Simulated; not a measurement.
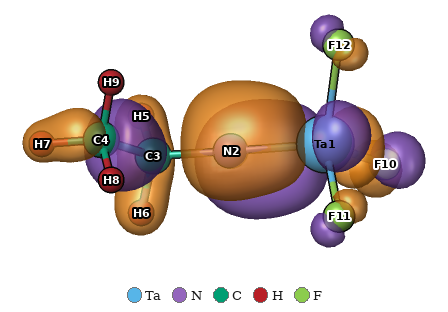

Figure. C2H5F3NTa. The HOMO−1 at ±0.1 Å⁻³ᐟ² (orange and purple are the two phases), seen from one side.

Geometry: PBE-D4/def2-SVP; core potentials replace the inner electrons of Ta; not at a stationary point (largest force 1.1 eV/Å).

Level of theory: RKS PBE0-D4/def2-TZVP.

```xyz
12

Ta    0.4852    0.0359   -2.1610
N     0.5173    0.0112   -0.3887
C     0.4730   -0.0093    1.0406
C    -0.9590   -0.0333    1.5840
H     1.0338   -0.8979    1.4132
H     1.0133    0.8813    1.4381
H    -0.9567   -0.0487    2.6928
H    -1.5211    0.8622    1.2504
H    -1.5005   -0.9318    1.2254
F     2.2972    0.0475   -2.7310
F    -0.4443    1.6159   -2.6599
F    -0.4382   -1.5330   -2.7041
```

### Where does this orbital lie, and at what energy?

Its weight (Hirshfeld) is mainly on N2 (about 45 %), Ta1 (about 25 %), C3 (about 10 %) and C4 (about 5 %). Its energy is −7.85 eV.

Time and hardware: the PBE0-D4/def2-TZVP single point behind this (12 atoms in its input) took 7 s on 4 threads of Arm Neoverse V1. Command: `dft run in.yaml --threads 4 --pin off --events-out ev --progress --plain --max-ram 8704MiB`. The host was shared, and the program was a development build.
